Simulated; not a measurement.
# BH₈NOSi: what the fields show

The calculation's input:

```
crystal:
  periodic: [false, false, false]
  atoms:
    - {symbol: B, position_ang: [0.846135, -0.765809, 0.149527]}
    - {symbol: N, position_ang: [1.689207, 0.322925, -0.551564]}
    - {symbol: H, position_ang: [1.345112, -1.248757, 1.128740]}
    - {symbol: H, position_ang: [0.274182, -1.513064, -0.606671]}
    - {symbol: H, position_ang: [0.553224, 0.916270, 0.028691]}
    - {symbol: O, position_ang: [-0.229527, 0.383654, 0.644488]}
    - {symbol: Si, position_ang: [-1.854324, 0.289585, 0.299101]}
    - {symbol: H, position_ang: [2.594900, 0.528433, -0.155934]}
    - {symbol: H, position_ang: [1.756009, 0.279554, -1.557645]}
    - {symbol: H, position_ang: [-2.493339, 1.540079, 0.777144]}
    - {symbol: H, position_ang: [-2.067653, 0.150260, -1.164806]}
    - {symbol: H, position_ang: [-2.413925, -0.883229, 1.008828]}
basis:
  gaussian: {orbitals: def2-TZVPP}
hamiltonian: {xc: pbe0, dispersion: d4}
output: {orbitals: {seedname: orbitals}}
```

Run with:

```sh
dft run in.yaml --threads 4 --pin off --events-out ev --progress --plain --max-ram 9574MiB
```

A transition-state structure; geometry: PBE0-D4/def2-TZVP.

Computed with an electronic-structure code, RKS PBE0-D4/def2-TZVPP.

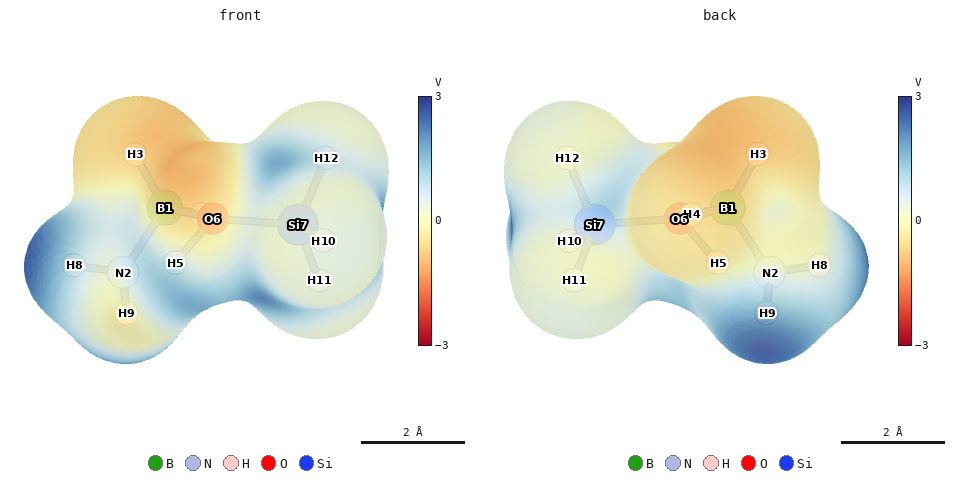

Figure 1. The molecular electrostatic potential painted on the density surface at 0.004 e/bohr³, seen from the front and from behind; red is negative and blue positive.

**Which sites attract a positive test charge, and which a negative one?**

A positive charge is drawn to the negative regions and a negative charge to the positive ones. The most negative region (about −1.0 V) lies over O6, the most positive (about +2.6 V) over Si7, H8 and H9. O6 is a likely acceptor of a hydrogen bond.

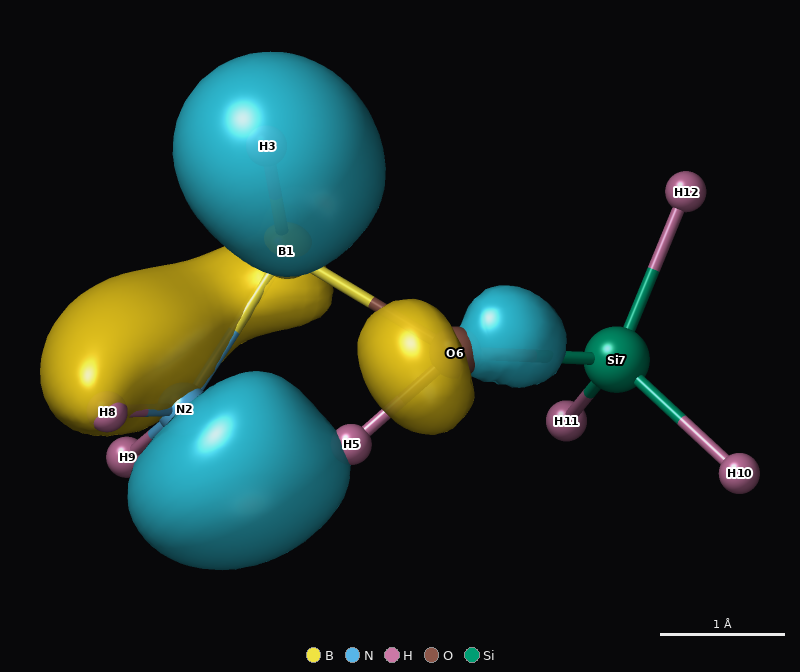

Figure 2. The HOMO−1 at ±0.15 Å⁻³ᐟ² (yellow and cyan are the two phases), seen at a tilt.

**What is the character of this orbital?**

By Hirshfeld shares it lies mainly on N2 (about 40 %), B1 (about 15 %), H3 (about 15 %) and O6 (about 10 %). Its energy is −8.36 eV.

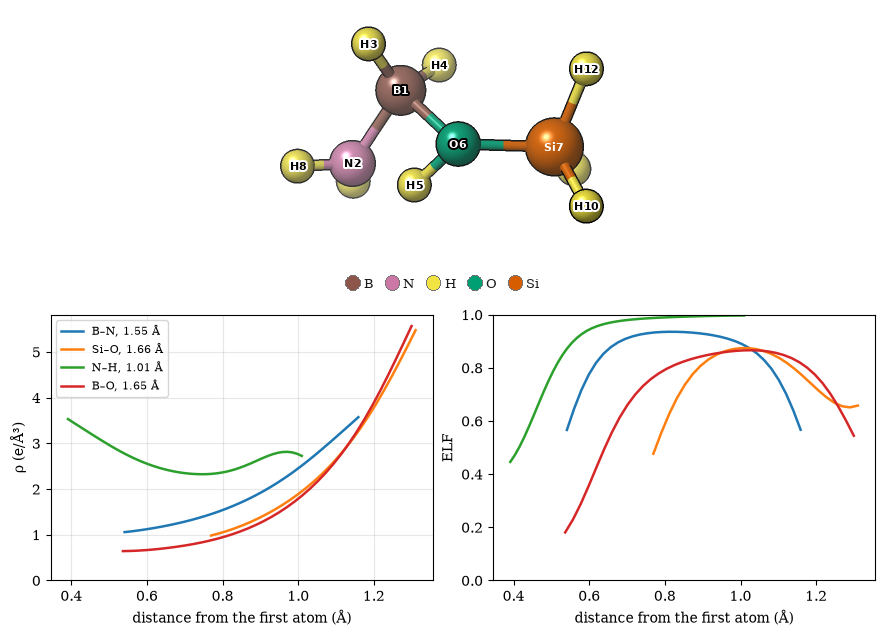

Figure 3. Electron density and ELF along straight lines between neighbouring atoms. The curves leave out the atomic cores. The structure is drawn too.

**What can be read from the curves?**

B–N (1.55 Å): the density is about 1.5 e/Å³ at the midpoint; the ELF peaks at about 0.95 between the atoms; a shared but strongly polarised pair.
Si–O (1.66 Å): ρ is about 1.1 e/Å³ halfway; the ELF peaks at about 0.85 between the atoms: a shared but strongly polarised pair.
N–H (1.01 Å): ρ at the midpoint is about 2.9 e/Å³; the ELF climbs to about 1 towards the hydrogen, as it does in any bond to H: a covalent bond by its length.
B–O (1.65 Å): the density is about 1 e/Å³ at the midpoint; the ELF peaks at about 0.85 between the atoms (a polar covalent bond).

The PBE0-D4/def2-TZVPP run behind this (12 atoms in its input) took 4.7 s of wall time on 4 threads of Intel Xeon at 2.5 GHz. The host was shared with other jobs. The program was a development build.
